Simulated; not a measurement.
**Screened interactions in SrCrO3 (Pm-3m)**

How strongly is the local Coulomb interaction screened in SrCrO3 (Pm-3m)?

Calculated with an electronic-structure code; non-magnetic LDA, then constrained RPA, plane waves, PAW.

## 1. Starting point

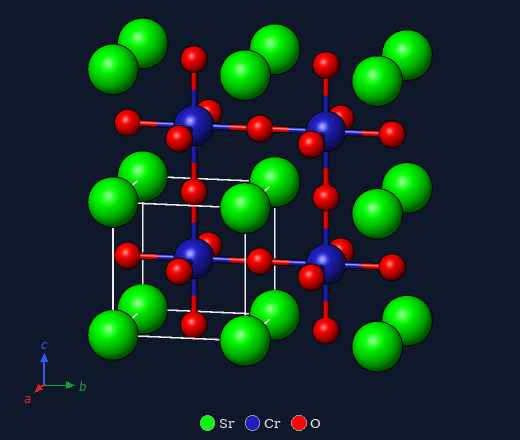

The starting structure, seen slightly off an axis (strontium green, chromium blue, oxygen red). 1×2×2 cells are drawn. Some periodic images of atoms are drawn too.

 The program's search for lower electronic states was switched off, so nothing shows that the state found is the lowest. The default PAW set here is soft_2. Its files were made with PBE.

## 2. LDA bands and orbital weights

This step: DFT, LDA, plane waves, PAW.

input.yaml

```yaml
crystal:
  lattice:
    - [0.0, -3.82, 0.0]
    - [0.0, 0.0, 3.82]
    - [-3.82, 0.0, 0.0]
  atoms:
    - { symbol: Sr, position: [0.0, 0.0, 0.0] }
    - { symbol: Cr, position: [0.5, 0.5, 0.5] }
    - { symbol: O, position: [0.5, 0.5, 0.0] }
    - { symbol: O, position: [0.5, 0.0, 0.5] }
    - { symbol: O, position: [0.0, 0.5, 0.5] }
kpoints:
  mp_grid: { grid: [8, 8, 8] }
  band_path:
    path:
      - [[0.0, 0.0, 0.0], [0.0, 0.5, 0.0], [0.5, 0.5, 0.0], [0.0, 0.0, 0.0], [0.5, 0.5, 0.5], [0.0, 0.5, 0.0]]
      - [[0.5, 0.5, 0.5], [0.5, 0.5, 0.0]]
    npoints: 10
hamiltonian:
  xc: lda
scf:
  occupations: { method: gaussian, width: 0.08 }
  n_extra_bands: 19
  max_iter: 150
  lower_state_search: "off"
output:
  eigenvalues: true
  fatbands: true
  write_density: true
  write_potential: true
  elf: true
  volumetric_format: npy
```

Launch:

```console
$ dft run input.yaml --threads 16 --pin off --max-ram 36864MiB --backend cpu --events-out ev --progress --plain --runs-dir out
```

Numbers of over 12 decimals in the logs are rounded to 6 here.

The log of the run:

```text
scf.n_extra_bands = 19 over 21 filled bands (N_el = 42.0): the run solves 40 bands
Engine: dft, x86_64-unknown-linux-gnu
Pseudopotentials: kind: paw
Pseudopotential: Sr, paw, valence charge 10, recommended cutoff 420 eV (normal), Sr.paw
Pseudopotential: Cr, paw, valence charge 14, recommended cutoff 420 eV (normal), Cr.paw
Pseudopotential: O, paw, valence charge 6, recommended cutoff 420 eV (normal), O.paw
Functional definition: SPW92
  exchange = slater_x
  correlation = pw_c
Crystal: 5 atoms, lattice volume = 55.743 Å³
Basis set: ecut = 420 eV, 1045 PW (Γ)
Bands: 40, of which v1, the nominal top of the filled ones, is band 21 counted from 1 (20 counted from 0)
Symmetry: 48 space group operations
Space group: Pm-3m (ITA 221), of the structure as read, at distance tolerance 3.8e-5 Å
k-points: 35 of 512
Non-local potential: Sr, projectors of the file, l = 0: 3, l = 1: 2, l = 2: 2
Non-local potential: Cr, projectors of the file, l = 0: 3, l = 1: 2, l = 2: 3, l = 3: 1
Non-local potential: O, projectors of the file, l = 0: 2, l = 1: 2, l = 2: 1
PAW form: soft (Blöchl's): semilocal exchange-correlation on the pseudo side does not see the compensation charge
PAW frozen core: Sr, regenerated for the run's functional, and the local potential with it (the file was generated under x = pbe(κ = 0.804, μ = 0.219515), c = pbe(β = 0.066725))
PAW frozen core: Cr, regenerated for the run's functional, and the local potential with it (the file was generated under x = pbe(κ = 0.804, μ = 0.219515), c = pbe(β = 0.066725))
PAW frozen core: O, regenerated for the run's functional, and the local potential with it (the file was generated under x = pbe(κ = 0.804, μ = 0.219515), c = pbe(β = 0.066725))
PAW one-centre angular grid: Sr, 110 points (default); XC on 64 Gauss nodes
PAW one-centre angular grid: Cr, 590 points (default); XC on 64 Gauss nodes
PAW one-centre angular grid: O, 110 points (default); XC on 64 Gauss nodes
Initial density: superposition of atomic densities (neutral atoms: chi_scale 0, normalization atom), corrected by the library's trained network
Initial wavefunctions: pseudopotential atomic-orbital guess
Functional: x = slater, c = lda
SCF iter   1: F=—  HF=-8438.134957 eV  |F-HF|=—  |Δ(HF+E_count)|=         —  Δρ=1.88e-2  dr2=1.71e-1  ethr=1.77e-3  ⟨swp⟩=7.5  Hψ=6905  notcnv=0  defer=246
preconditioner: auto → Kerker (q_TF=auto, 2.603 Å⁻¹)  [metal: Δε(μ)=0.087 eV  Ē_g=18.926 eV  σ=0.080 eV  W_gap=0.49  n_scr=18 (ndim 8)  ℏωp=28.1 eV  f_vac=0.000  D(μ)=1.58/eV (n_scr^D=6)]
SCF iter   2: F=—  HF=-8438.104635 eV  |F-HF|=—  |Δ(HF+E_count)|=   3.03e-2  Δρ=1.04e-2  dr2=5.99e-2  ethr=4.07e-4  ⟨swp⟩=2.0  Hψ=1876  notcnv=0  defer=333
preconditioner: auto → Resta (q_TF=auto, 2.603 Å⁻¹)  ε∞=3.2  [insulator: Δε(μ)=0.094 eV  Ē_g=18.965 eV  σ=0.080 eV  W_gap=0.52  n_scr=18 (ndim 8)  ℏωp=28.1 eV  f_vac=0.000  D(μ)=1.50/eV (n_scr^D=6)  ε∞_Penn≈3.2]
SCF iter   3: F=—  HF=-8438.091330 eV  |F-HF|=—  |Δ(HF+E_count)|=   1.33e-2  Δρ=1.40e-3  dr2=3.76e-4  ethr=1.43e-4  ⟨swp⟩=2.0  Hψ=1519  notcnv=0  defer=333
SCF iter   4: F=—  HF=-8438.091238 eV  |F-HF|=—  |Δ(HF+E_count)|=   9.19e-5  Δρ=3.50e-4  dr2=7.47e-5  ethr=8.95e-7  ⟨swp⟩=2.1  Hψ=1574  notcnv=0  defer=333
SCF iter   5: F=—  HF=-8438.091227 eV  |F-HF|=—  |Δ(HF+E_count)|=   1.14e-5  Δρ=4.35e-5  dr2=1.26e-6  ethr=1.78e-7  ⟨swp⟩=1.8  Hψ=1228  notcnv=0  defer=333
SCF iter   6: F=-8438.091227 eV  HF=-8438.091227 eV  |F-HF|=2.67e-8  |Δ(HF+E_count)|=   1.55e-8  Δρ=1.08e-5  dr2=6.80e-8  ethr=2.38e-10  ⟨swp⟩=11.6  Hψ=7526  notcnv=0
SCF 1 converged in 6 iterations: F = -8438.091227 eV  dr2 = 6.80e-8
  greatest PAW one-centre occupation: 1.000 electrons in one spin orbital (limit 2), on the Cr atom at site 1 (counted from 0), in its partial waves of l = 0
NSCF: frozen V_eff on 62 k-points
SCF converged after 6 iterations
Free energy (F): -8438.091227 eV
Harris-Foulkes:  -8438.091227 eV  (|F-HF|=2.67e-8)
Internal energy: -8438.086788 eV  (E = F + TS)
E sigma→0 (E₀):  -8438.089008 eV
Entropy (-TS):   -0.004439 eV (-0.888 meV/atom)
Fermi energy:    11.838399 eV
--- Per-component energies (eV) ---
  E_band       = -264.489965
  E_kinetic    = 1108.493746
  E_local      = -3142.629365  (includes V_loc(G=0)·N_el)
  E_nonlocal   = 435.232674
  E_hartree    = 1170.705559
  E_xc         = -528.722356
  E_vxc        = -620.650665  (∫ρ·V_xc dr)
  E_paw        = -4174.932702  (= ΣΔE_a)
  E_vpaw       = -386.357956  (= ΣTr[D̂ρ^β])
  E_aug_tail   = 0.008101  (compensation charges beyond the density's cutoff)
  E_ewald      = -3307.192468
  E_core_change = 0.950025  (= ΣΔE_core)
  E_smearing   = -0.004439  (= −TS)
  E_closure    = 0.000000  (closes the sum)
  Σ components = -8438.091227   (vs F -8438.091227, Δ=0.00e0)
--- Band table (eV; the first three rows and the last of 35) ---
  k-point 0: bands = [... 17 lower, 9.7761, 9.7761, 9.7761, 10.4584, 10.4584, 10.4584, 12.3689, 12.3689, ... 15 higher]
  k-point 1: bands = [... 17 lower, 9.2521, 9.6050, 9.6050, 10.4711, 10.9356, 10.9356, 12.3722, 12.9151, ... 15 higher]
  k-point 2: bands = [... 17 lower, 8.4611, 9.4376, 9.4376, 10.5023, 11.6490, 11.6490, 12.3785, 13.8042, ... 15 higher]
  k-point 34: bands = [... 17 lower, 10.1997, 10.1997, 10.1997, 12.8332, 12.8332, 12.8332, 16.5903, 16.5903, ... 15 higher]
```

The job ended after 0.95 s (16 threads of Intel Xeon 6975P-C (Granite Rapids), shared host; peak memory 0.52 GiB).

The electronic bands at the labelled points (eV, zero at the Fermi level):

| point | band 18 | band 19 | band 20 | band 21 | band 22 | band 23 | band 24 | band 25 |
| --- | --- | --- | --- | --- | --- | --- | --- | --- |
| Γ | -2.06 | -2.06 | -2.06 | -1.38 | -1.38 | -1.38 | 0.53 | 0.53 |
| X | -3.79 | -2.56 | -2.56 | -1.29 | 0.55 | 0.55 | 0.55 | 2.84 |
| M | -3.25 | -3.25 | -1.73 | 0.50 | 0.50 | 0.74 | 1.56 | 4.75 |
| Γ | -2.06 | -2.06 | -2.06 | -1.38 | -1.38 | -1.38 | 0.53 | 0.53 |
| R | -1.64 | -1.64 | -1.64 | 0.99 | 0.99 | 0.99 | 4.75 | 4.75 |
| X | -3.79 | -2.56 | -2.56 | -1.29 | 0.55 | 0.55 | 0.55 | 2.84 |
| jump to R | -1.64 | -1.64 | -1.64 | 0.99 | 0.99 | 0.99 | 4.75 | 4.75 |
| M | -3.25 | -3.25 | -1.73 | 0.50 | 0.50 | 0.74 | 1.56 | 4.75 |

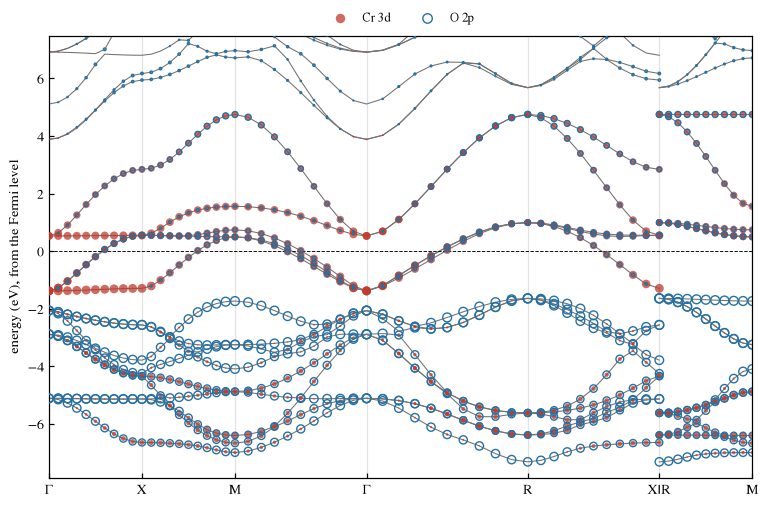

Electronic bands along the path; dots are coloured as in the legend, and their area grows with the weight.

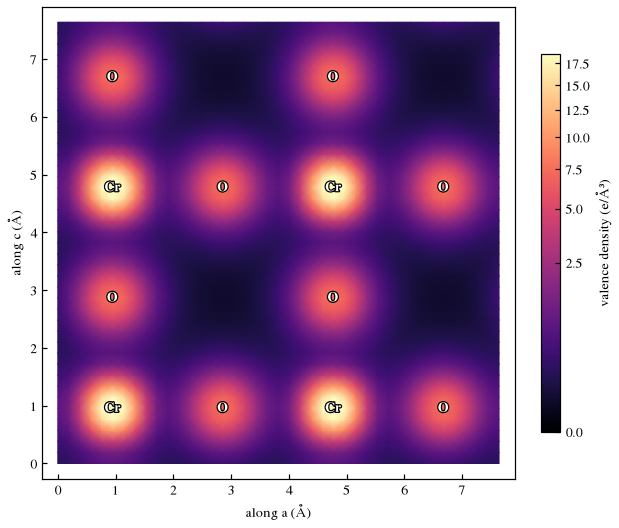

Valence density in the ac plane at fractional y = 0.500, with atoms of Cr and O within 0.2 Å of it. It is the smooth field of the valence electrons, not physical close to the nuclei. The map starts off the cell's origin, so that atoms lie inside it. The colour scale is stretched toward low values.

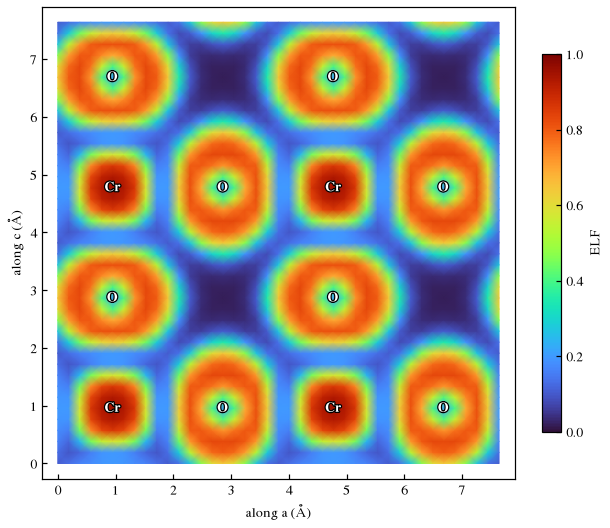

ELF in the ac plane at fractional y = 0.500, with atoms of Cr and O within 0.2 Å of it. It is the smooth field of the valence electrons, not physical close to the nuclei. The map starts off the cell's origin, so that atoms lie inside it.

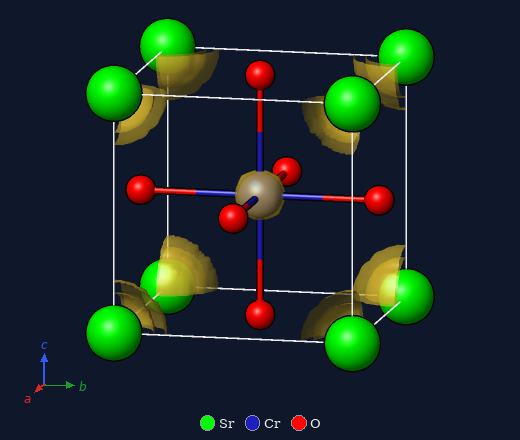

Surface of ELF = 0.85.

## 3. Constrained RPA: Cr d, bands v1 to c4, 4×4×4 mesh, medium accuracy

Constrained RPA screens the interaction with every transition except those inside the target bands, which a later many-body model would treat itself.

This step: constrained RPA on LDA, plane waves, PAW.

input.yaml, the sections that differ from step 2:

```yaml
kpoints:
  mp_grid: { grid: [8, 8, 8] }
output:
  crpa:
    kmesh: [4, 4, 4]
    target_bands: [v1, c4]
    projections: [{ species: Cr, l: d, shell: 3 }]
  local_orbitals:
    kmesh: [8, 8, 8]
    orbitals: [{ species: Cr, l: d, shell: 3 }]
    window: { bands: [v1, c4] }
    seedname: lo
# crystal, hamiltonian, scf: as in step 2
```

The log of the run:

```text
[...]
Crystal: 5 atoms, lattice volume = 55.743 Å³
Basis set: ecut = 420 eV, 1045 PW (Γ)
Bands: 40, of which v1, the nominal top of the filled ones, is band 21 counted from 1 (20 counted from 0)
Symmetry: 48 space group operations
[...]
k-points: 35 of 512
[...]
SCF iter   1: F=—  HF=-8438.134961 eV  |F-HF|=—  |Δ(HF+E_count)|=         —  Δρ=1.88e-2  dr2=1.71e-1  ethr=1.77e-3  ⟨swp⟩=7.5  Hψ=6905  notcnv=0  defer=246
[...]
SCF iter   6: F=-8438.091227 eV  HF=-8438.091227 eV  |F-HF|=2.67e-8  |Δ(HF+E_count)|=   1.57e-8  Δρ=1.08e-5  dr2=6.80e-8  ethr=2.38e-10  ⟨swp⟩=11.7  Hψ=7517  notcnv=0
SCF 1 converged in 6 iterations: F = -8438.091227 eV  dr2 = 6.80e-8
[...]
NSCF: frozen V_eff on 38 k-points
[...]
cRPA screening: q 1/64
cRPA screening: q 2/64
cRPA screening: q 8/64 (q-point 3)
cRPA screening: q 11/64 (q-point 6)
cRPA screening: q 23/64 (q-point 7)
cRPA screening: q 35/64 (q-point 11)
cRPA screening: q 38/64 (q-point 22)
cRPA screening: q 46/64 (q-point 23)
cRPA screening: q 58/64 (q-point 27)
cRPA screening: q 64/64 (q-point 43)
SCF converged after 6 iterations
Free energy (F): -8438.091227 eV
[...]
Internal energy: -8438.086788 eV  (E = F + TS)
E sigma→0 (E₀):  -8438.089008 eV
Entropy (-TS):   -0.004439 eV (-0.888 meV/atom)
Fermi energy:    11.838399 eV
[...]
--- Band table (eV; the first three rows and the last of 35) ---
  k-point 0: bands = [... 17 lower, 9.7761, 9.7761, 9.7761, 10.4584, 10.4584, 10.4584, 12.3689, 12.3689, ... 15 higher]
  k-point 1: bands = [... 17 lower, 9.2521, 9.6050, 9.6050, 10.4711, 10.9356, 10.9356, 12.3722, 12.9151, ... 15 higher]
  k-point 2: bands = [... 17 lower, 8.4611, 9.4376, 9.4376, 10.5023, 11.6490, 11.6490, 12.3785, 13.8042, ... 15 higher]
  k-point 34: bands = [... 17 lower, 10.1997, 10.1997, 10.1997, 12.8332, 12.8332, 12.8332, 16.5903, 16.5903, ... 15 higher]
--- cRPA (band scheme, projected local orbitals): target bands 21..25 (1-based), 5 Wannier function(s), 4×4×4 mesh, 50 bands' worth read of 55 solved, ecut_chi 136.0 eV, v(q+G=0) probe_charge, pair densities all_electron ---
  bands read: the sum over 50 bands ends inside a degenerate multiplet in 7 slots, whose members it reads at an even weight; the widest, k=42: bands 49 to 51 (counted from 1) at 2/3 each
  χ-basis size per q: N_G = 192..211
  window electrons = 2.0000, filled by tetrahedron_uncorrected; constrained ε̄⁻¹(q = 0, 0) head = 0.146621; min gauge Gram eig = 0.5297
  Kanamori averages over each shell's own Wannier functions (sites counted from 0, functions from 1):
    Site 1, 3D, 5 of 5 d orbitals (Wannier functions 1, 2, 3, 4, 5; wannier90's mr 1, 2, 3, 4, 5):
      screened: U = 2.9919 eV, U' = 2.1620 eV, J = 0.3951 eV
      screened d-shell averages: U_bar = F0 = 2.3280 eV, J_bar = 0.5611 eV
      screened, to within: U = 5.3e-3 eV, U' = 5.3e-3 eV, J = 5.3e-4 eV
      screened d-shell averages, to within: U_bar = 4.3e-3 eV, J_bar = 7.8e-4 eV
      bare: V = 16.7955 eV, V' = 15.6204 eV, J = 0.5330 eV
      bare d-shell averages: V_bar = F0 = 15.8554 eV, J_bar = 0.7680 eV
  Hermiticity witness max|P − P†| over intra, direct and exchange elements: 1.24e-14 eV (screened), 1.78e-15 eV (bare)
  Reality witness max|Im| over intra, direct and exchange elements: 7.05e-18 eV (screened), 1.07e-17 eV (bare)
```

Wall time 15 s (16 threads); peak memory 0.8 GiB; 2.9 min of CPU time.

Numbers from this step:

* U: 2.992 eV
* U prime (inter-orbital): 2.162 eV
* J: 0.3951 eV
* bare V: 16.80 eV
* bare J: 0.5330 eV
* stated bound on U: 0.005264 eV
* U over bare V: 0.1781
* electrons in the window: 2.000
* head of the constrained inverse dielectric matrix: 0.1466
* least eigenvalue of the projection's overlap: 0.5297
* target functions: 5
* bands in the sums: 50
* r.m.s. miss of the model bands: 0.003060 eV
* width of the target bands: 6.132 eV
* weight of the projected orbitals in the window: 0.6914

On the Cr d shell, screening brings the on-site interaction from 16.8 eV down to U = 2.99 eV.

Kanamori averages over each shell's functions. Crpa shells, by row:

| site | element | shell | orbitals | U (eV) | U' (eV) | J (eV) | bare V (eV) | bare V' (eV) | bare J (eV) | bound on U (eV) |
| --- | --- | --- | --- | --- | --- | --- | --- | --- | --- | --- |
| 2 | Cr | 3D | 5 | 2.992 | 2.162 | 0.3951 | 16.8 | 15.62 | 0.533 | 0.005264 |

Density-density elements U_iijj, eV. U matrix, by row:

| orbital | Cr2 dz2 | Cr2 dxz | Cr2 dyz | Cr2 dx2-y2 | Cr2 dxy |
| --- | --- | --- | --- | --- | --- |
| Cr2 dz2 | 3.084 | 2.322 | 2.322 | 2.082 | 2.014 |
| Cr2 dxz | 2.322 | 2.93 | 2.074 | 2.116 | 2.074 |
| Cr2 dyz | 2.322 | 2.074 | 2.93 | 2.116 | 2.074 |
| Cr2 dx2-y2 | 2.082 | 2.116 | 2.116 | 3.084 | 2.425 |
| Cr2 dxy | 2.014 | 2.074 | 2.074 | 2.425 | 2.93 |

Exchange elements U_ijji, eV. J matrix, by row:

| orbital | Cr2 dz2 | Cr2 dxz | Cr2 dyz | Cr2 dx2-y2 | Cr2 dxy |
| --- | --- | --- | --- | --- | --- |
| Cr2 dz2 | - | 0.326 | 0.326 | 0.501 | 0.458 |
| Cr2 dxz | 0.326 | - | 0.41 | 0.414 | 0.41 |
| Cr2 dyz | 0.326 | 0.41 | - | 0.414 | 0.41 |
| Cr2 dx2-y2 | 0.501 | 0.414 | 0.414 | - | 0.282 |
| Cr2 dxy | 0.458 | 0.41 | 0.41 | 0.282 | - |

Projected local orbitals of the target window. Electronic bands along the path, in eV, zero at the Fermi level; # counts the bands kept:

| point | #1 | #2 | #3 | #4 | #5 |
| --- | --- | --- | --- | --- | --- |
| Γ | -1.38 | -1.38 | -1.38 | 0.53 | 0.53 |
| X | -1.29 | 0.55 | 0.55 | 0.55 | 2.84 |
| M | 0.50 | 0.50 | 0.74 | 1.56 | 4.75 |
| Γ | -1.38 | -1.38 | -1.38 | 0.53 | 0.53 |
| R | 0.99 | 0.99 | 0.99 | 4.75 | 4.75 |
| X | -1.29 | 0.55 | 0.55 | 0.55 | 2.84 |
| jump to R | 0.99 | 0.99 | 0.99 | 4.75 | 4.75 |
| M | 0.50 | 0.50 | 0.74 | 1.56 | 4.75 |

The same for Kohn-Sham, solved directly:

| point | #1 | #2 | #3 | #4 | #5 |
| --- | --- | --- | --- | --- | --- |
| Γ | -1.38 | -1.38 | -1.38 | 0.53 | 0.53 |
| X | -1.29 | 0.55 | 0.55 | 0.55 | 2.84 |
| M | 0.50 | 0.50 | 0.74 | 1.56 | 4.75 |
| Γ | -1.38 | -1.38 | -1.38 | 0.53 | 0.53 |
| R | 0.99 | 0.99 | 0.99 | 4.75 | 4.75 |
| X | -1.29 | 0.55 | 0.55 | 0.55 | 2.84 |
| R | 0.99 | 0.99 | 0.99 | 4.75 | 4.75 |
| M | 0.50 | 0.50 | 0.74 | 1.56 | 4.75 |

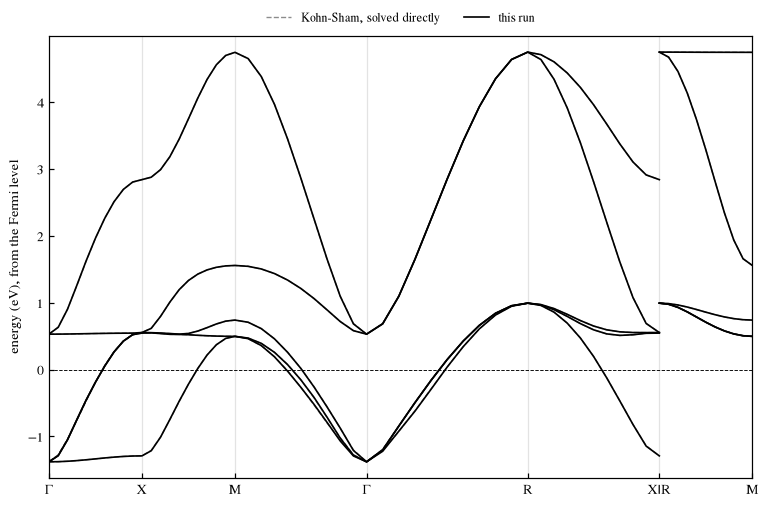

Electronic bands along the path; dashed: Kohn-Sham, solved directly.

Onsite levels, by row:

| orbital | level less Fermi level (eV) |
| --- | --- |
| Cr2 dz2 | 2.661 |
| Cr2 dxz | 0.1732 |
| Cr2 dyz | 0.1732 |
| Cr2 dx2-y2 | 2.661 |
| Cr2 dxy | 0.1732 |

Largest distinct elements between sites. Hoppings, by row:

| from | to | cell | distance (Å) | t (eV) |
| --- | --- | --- | --- | --- |
| Cr2 dz2 | Cr2 dz2 | 0 1 0 | 3.82 | -0.6801 |
| Cr2 dx2-y2 | Cr2 dx2-y2 | 0 0 1 | 3.82 | -0.5095 |
| Cr2 dx2-y2 | Cr2 dz2 | 0 0 1 | 3.82 | 0.2954 |
| Cr2 dxy | Cr2 dxy | 0 0 -1 | 3.82 | -0.237 |
| Cr2 dz2 | Cr2 dz2 | -1 0 0 | 3.82 | -0.1684 |
| Cr2 dyz | Cr2 dyz | -1 1 0 | 5.402 | -0.0897 |
| Cr2 dz2 | Cr2 dz2 | 0 2 0 | 7.64 | -0.0607 |
| Cr2 dx2-y2 | Cr2 dx2-y2 | 2 0 0 | 7.64 | -0.0454 |
| Cr2 dx2-y2 | Cr2 dx2-y2 | 1 0 -1 | 5.402 | 0.0432 |
| Cr2 dxy | Cr2 dz2 | -1 0 -1 | 5.402 | -0.034 |
| Cr2 dxz | Cr2 dx2-y2 | 0 -1 -1 | 5.402 | -0.0294 |
| Cr2 dz2 | Cr2 dz2 | 0 1 1 | 5.402 | 0.0283 |

[end of part 1 of 2]

[Paths, hosts, dates, memory and timing lines, banners, echoed tables and standing remarks are left out of the program output.]

[Logs are printed without paths, hosts, clocks, repeated set-up lines and the standing remarks that a program may print on its own settings, such as how far it seeks lower states.]

[Runs of the session that timed out or met a known fault of the program may be left out.]

[Hosts, paths, dates, database ids (printed as entryN), source tags and the programs' standing remarks are cut or masked in the printed files.]
